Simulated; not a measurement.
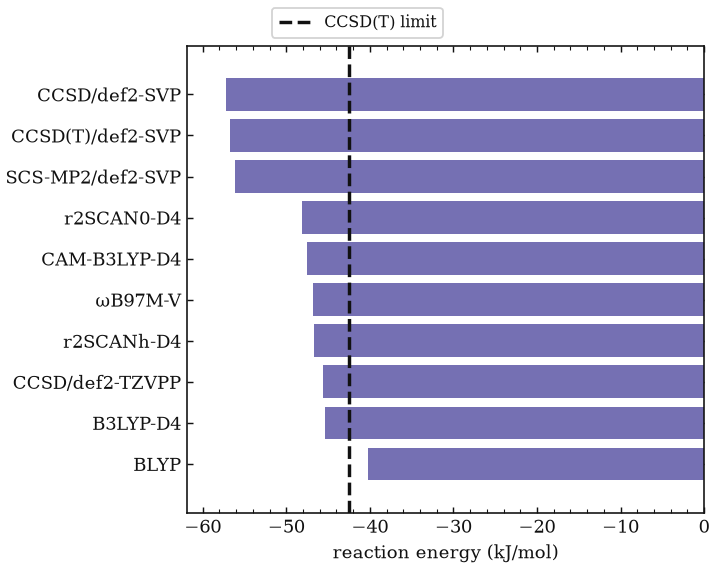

Electronic reaction energy of SiPH₅Se (P[SiH2][SeH]) + C₂H₅F₂In (C[CH2][In]([F])[F]) → C₂H₉PSi (CC[SiH2]P) + InHSeF₂ ([F][In]([F])[SeH]) (SMILES in brackets) at several levels (functionals in def2-TZVPP unless a basis is named), isolated molecules at PBE0-D4 triple-zeta geometries, minima by their frequencies, no zero-point or thermal terms. The line is frozen-core CCSD(T) at the basis limit (MP2 extrapolated from triple and quadruple zeta, plus CCSD(T) less MP2 in a smaller set). No dispersion term is added to BLYP. The distance of CCSD/def2-SVP, CCSD(T)/def2-SVP, SCS-MP2/def2-SVP and CCSD/def2-TZVPP to the limit includes basis error. Core potentials past Kr.

### What do zero-point energy and temperature add?

Zero-point change 1.3 kJ/mol; at 298.15 K and 1 bar the CCSD(T) limit plus thermal terms gives an enthalpy of reaction of −41.9 and a free energy of −37.2 kJ/mol (harmonic PBE0-D4 modes, ideal gas).

### Which level comes closest to the line (CCSD(T) limit), and which misses most?

Closest BLYP (−40.2 kJ/mol), against −42.5 kJ/mol; farthest CCSD/def2-SVP (−57.3 kJ/mol).

Note: no scalar relativity up to krypton; outer-core shells are correlated without core-valence functions, which makes the correlated values less sure; spin-orbit coupling is left out, and with In it can shift these values; one conformer of each flexible molecule.
